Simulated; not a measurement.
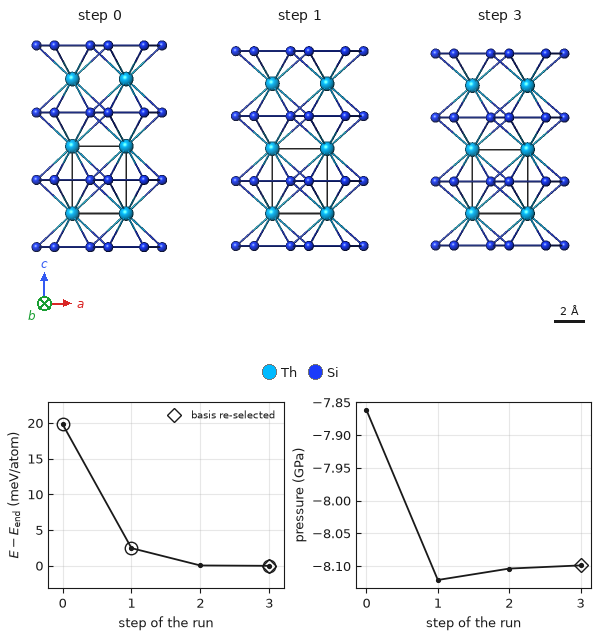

Frames of a relaxation of crystalline ThSi2 (built on the AlB2 type) (coarse preliminary run), marked on the history of the run. A ball-and-stick model of the cell of the calculation, repeated 1 × 1 × 2 with one cell outlined, seen along the b axis.

The calculation used DFT PBE, scalar-relativistic, plane waves, PAW. Set-up: plane-wave cutoff 420 eV; k-point mesh 6 × 6 × 4; occupations gaussian; smearing width 0.05 eV; no spin polarisation; cell relaxed at fixed volume; force threshold 0.04 eV/Å; at most 40 steps.

Q: Describe the path.

A: The atoms keep their places relative to the cell (all moves are under 0.005 Å). The drawn cell changes at constant volume: a = b 4.143 → 4.247 Å (+2.5 %), c 4.486 → 4.268 Å (−4.9 %). Some distances before and after: Si–Si 2.392 → 2.452 Å, Si–Th 3.279 → 3.251 Å. The space group stays P6/mmm (No. 191). The energy falls by 19.8 meV per atom in 2 accepted moves (3 points after the start). All forces vanish by symmetry, so only the cell relaxes. The pressure goes from −7.86 to −8.10 GPa. At 1 point the geometry stayed and the basis and grid were re-selected for the new cell (energy shift of 0.1 meV per atom at most each time). From step 0 to 1: energy −17.4 meV per atom. From step 1 to 3: energy −2.5 meV per atom.

```csv
step,"E − E(0), meV/atom","pressure, GPa",note
0,0.00,-7.86,
1,-17.35,-8.12,
2,-19.78,-8.10,
3,-19.83,-8.10,"same geometry, new basis"
```

Cost: the PBE fixed-volume relaxation behind this (3 atoms in its input) took 1.9 s on 4 threads of Arm Neoverse V2, with a peak memory of 0.36 GiB. Command: `dft run input.yaml --threads 4 --pin off --max-ram 8192MiB --backend cpu --events-out ev --progress --plain --runs-dir out`. The host was shared, and the program was a development build.
